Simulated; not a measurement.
C3H8F3NTi

Input file:

```
crystal:
  periodic: [false, false, false]
  atoms:
    - {symbol: Ti, position_ang: [-0.300833, 0.533278, -1.947908]}
    - {symbol: N, position_ang: [-0.192705, 0.519011, -0.118911]}
    - {symbol: C, position_ang: [0.300248, 1.556860, 0.749436]}
    - {symbol: C, position_ang: [-0.612729, -0.730134, 0.492688]}
    - {symbol: C, position_ang: [0.539529, -1.605292, 0.961653]}
    - {symbol: H, position_ang: [-0.465028, 1.847607, 1.493084]}
    - {symbol: H, position_ang: [1.204340, 1.242224, 1.301076]}
    - {symbol: H, position_ang: [0.560380, 2.448974, 0.161697]}
    - {symbol: H, position_ang: [-1.303782, -0.504445, 1.327763]}
    - {symbol: H, position_ang: [-1.221449, -1.288836, -0.242499]}
    - {symbol: H, position_ang: [0.160238, -2.540930, 1.399230]}
    - {symbol: H, position_ang: [1.192286, -1.859411, 0.113210]}
    - {symbol: H, position_ang: [1.147899, -1.101808, 1.727962]}
    - {symbol: F, position_ang: [0.705115, -0.782500, -2.532158]}
    - {symbol: F, position_ang: [0.243326, 2.099808, -2.489668]}
    - {symbol: F, position_ang: [-1.956845, 0.165606, -2.396645]}
basis:
  gaussian: {orbitals: def2-TZVP, initial_orbitals: start.molden}
hamiltonian: {xc: pbe0, dispersion: d4}
scf: {omitted_lower_state_checks: [starts]}
output: {orbitals: {seedname: orbitals}}
```

Run with:

```sh
dft run in.yaml --threads 4 --pin off --events-out ev --progress --plain --max-ram 4787MiB
```

Geometry: PBE0-D4/def2-SVP.

Computed with RKS PBE0-D4/def2-TZVP.

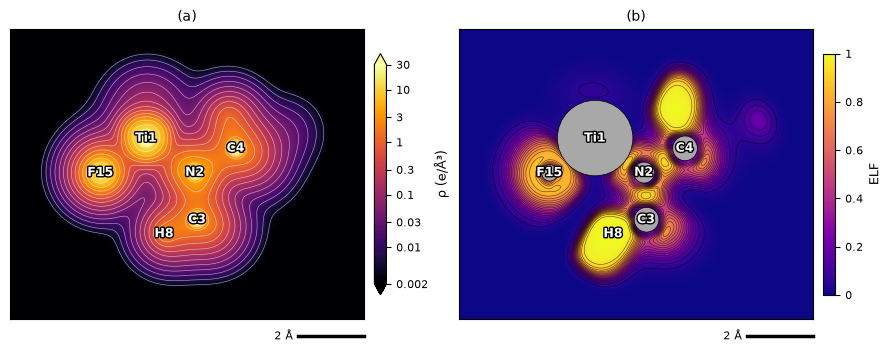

Figure 1. (a) total electron density; (b) ELF on the plane of atoms N2, C3 and H8. Grey discs cover the atomic cores in the ELF map.

### What do the fields say about this system?

The plane passes through Ti, N, C, H and F nuclei.
C–N (1.44 Å): ρ at the midpoint is about 2 e/Å³; the ELF peaks at about 0.90 between the atoms, as expected for localised, covalent bonding.
Ti–F (1.74 Å): the density is about 1.1 e/Å³ at the midpoint; the ELF peaks at about 0.80 in the valence shell of F, 0.5 Å from its nucleus, and drops to about 0.25 between the two atoms.
Ti–N (1.83 Å): ρ at the midpoint is about 1.1 e/Å³; the ELF peaks at about 0.90 in the valence shell of N, 0.6 Å from its nucleus, and is about 0.35 at the midpoint.
C–Ti (2.77 Å): ρ is about 0.5 e/Å³ halfway; the ELF is about 0.45 at the midpoint.
C–H (1.10 Å): the density is about 2 e/Å³ at the midpoint; the ELF climbs to about 1 towards the hydrogen, as it does in any bond to H; a covalent bond by its length.

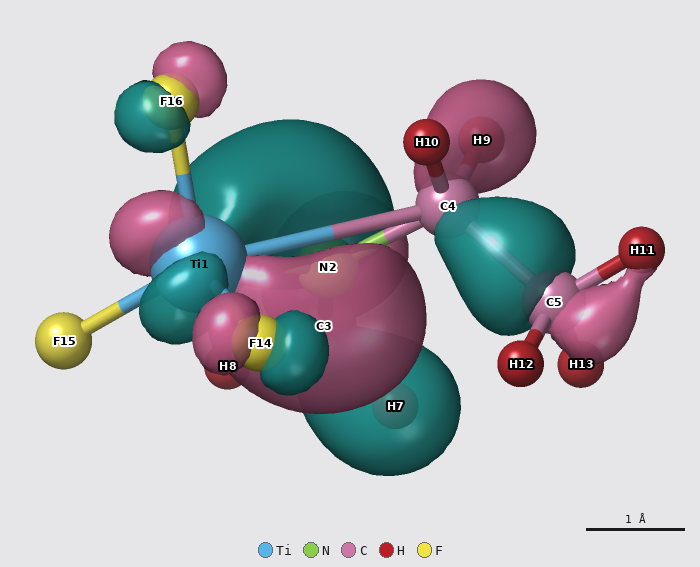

Figure 2. The HOMO at ±0.1 Å⁻³ᐟ² (teal and pink are the two phases), seen from one side.

### Where does this orbital lie, and at what energy?

It lies mainly on N2 (about 45 %), Ti1 (about 15 %), C3 (about 10 %) and C4 (about 5 %). Its energy is −7.37 eV.

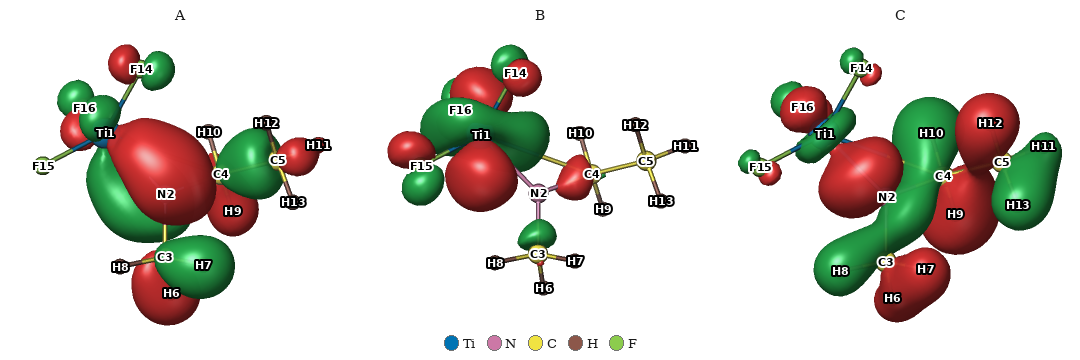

Figure 3. Three frontier orbitals at ±0.1 Å⁻³ᐟ² (green and red are the two phases), in no order.

### Order the three orbitals by energy and name them.

C is the HOMO−1 (−9.53 eV). By Hirshfeld shares it lies mainly on N2 (about 25 %), C4 (about 15 %), Ti1 (about 10 %), C3 (about 10 %), C5 (about 10 %) and H9 (about 10 %). A is the HOMO (−7.37 eV). Its weight (Hirshfeld) is mainly on N2 (about 45 %), Ti1 (about 15 %), C3 (about 10 %) and C4 (about 5 %). B is the LUMO (−1.96 eV). Its weight (Hirshfeld) is mainly on Ti1 (about 80 %) and F15 (about 5 %).

### What is the HOMO–LUMO gap?

5.41 eV between the orbital energies.

Run time: the PBE0-D4/def2-TZVP single point behind this (16 atoms in its input) took 9.5 s (wall time) on 4 threads of Arm Neoverse V2. The host was shared, so the time is rough. The program was a development build.
